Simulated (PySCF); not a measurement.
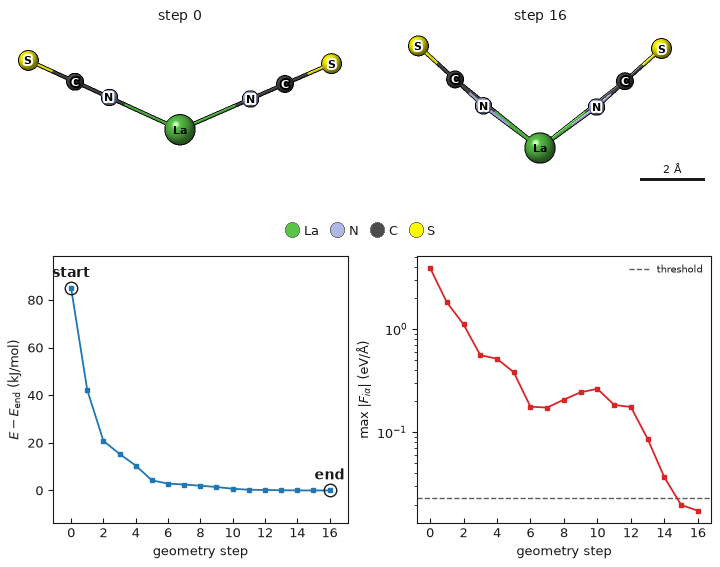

First and last geometry of a relaxation of LaC2N2S2 (charge +1), with the history of the run. The picture is a ball-and-stick view, seen face on.

All numbers below come from RKS PBE0, La def2-SVP with ECP46, N def2-SVP, C def2-SVP, S def2-SVP; non-relativistic Hamiltonian with scalar-relativistic core potentials; density fitting in PySCF. Set-up: symmetry kept (C2v).

Read the history and describe the run.

Answer. It converged. The largest moves after the best rigid fit, 1.06 Å, are those of S atoms. By element the largest moves are S 1.06 Å, C 0.64 Å, La 0.58 Å, N 0.51 Å. Near-neighbour distances that change, for instance: La–N 2.437 → 2.214 Å, C–La 3.627 → 3.429 Å, C–S 1.610 → 1.558 Å, C–N 1.190 → 1.219 Å. Bond angles that change, for instance: N–La–N 131.8° → 107.2°, La–N–C 180.0° → 173.8°. Over 16 geometry steps the energy falls by 85.0 kJ/mol. The largest force component goes from 3.9 to 0.017 eV/Å. Cost: 3.1 min on 2 threads of Intel(R) Xeon(R) Processor (shared host), peak memory 0.99 GiB.
